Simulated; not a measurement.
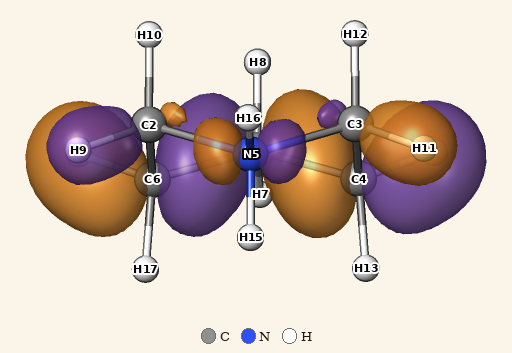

Figure. C$_{5}$H$_{12}$N (C6H12 ring rod) (charge +1). The HOMO−1 at ±0.15 Å⁻³ᐟ² (orange and purple are the two phases), seen from one side.

Geometry: r2SCAN-D4/def2-SVP.

All numbers below come from RKS PBE0-D4/def2-TZVP.

```yaml
atoms:
  - { symbol: C, position_ang: [-0.4746, -0.4715, 1.3201] }
  - { symbol: C, position_ang: [1.3322, -0.4472, -0.4379] }
  - { symbol: C, position_ang: [-0.4704, 1.3178, -0.4552] }
  - { symbol: C, position_ang: [-1.3297, 0.4472, 0.4451] }
  - { symbol: N, position_ang: [0.4512, 0.4479, -1.2828] }
  - { symbol: C, position_ang: [0.4705, -1.3153, 0.4626] }
  - { symbol: H, position_ang: [-1.1210, -1.1252, 1.9242] }
  - { symbol: H, position_ang: [0.1115, 0.1347, 2.0340] }
  - { symbol: H, position_ang: [1.9586, -1.0311, -1.1282] }
  - { symbol: H, position_ang: [1.9814, 0.2291, 0.1403] }
  - { symbol: H, position_ang: [-1.0599, 1.9261, -1.1568] }
  - { symbol: H, position_ang: [0.1866, 1.9861, 0.1234] }
  - { symbol: H, position_ang: [-2.0272, -0.1476, -0.1736] }
  - { symbol: H, position_ang: [-1.9587, 1.1123, 1.0570] }
  - { symbol: H, position_ang: [-0.1198, -0.1413, -1.9067] }
  - { symbol: H, position_ang: [1.0305, 1.0334, -1.8989] }
  - { symbol: H, position_ang: [-0.1037, -2.0316, -0.1541] }
  - { symbol: H, position_ang: [1.1425, -1.9238, 1.0876] }
```

**Describe this orbital and give its energy.**

By Hirshfeld shares it lies mainly on C1 (about 20 %), C4 (about 20 %), C6 (about 20 %), H14 (about 10 %) and H18 (about 10 %). Its energy is −13.85 eV.

The PBE0-D4/def2-TZVP single point behind this (18 atoms in its input) took 2.2 s of wall time on 4 threads of Intel Xeon 6975P-C. Launch command: `dft run in.yaml --threads 4 --pin off --events-out ev --progress --plain --max-ram 8704MiB`. The host was shared, and the program was a development build.
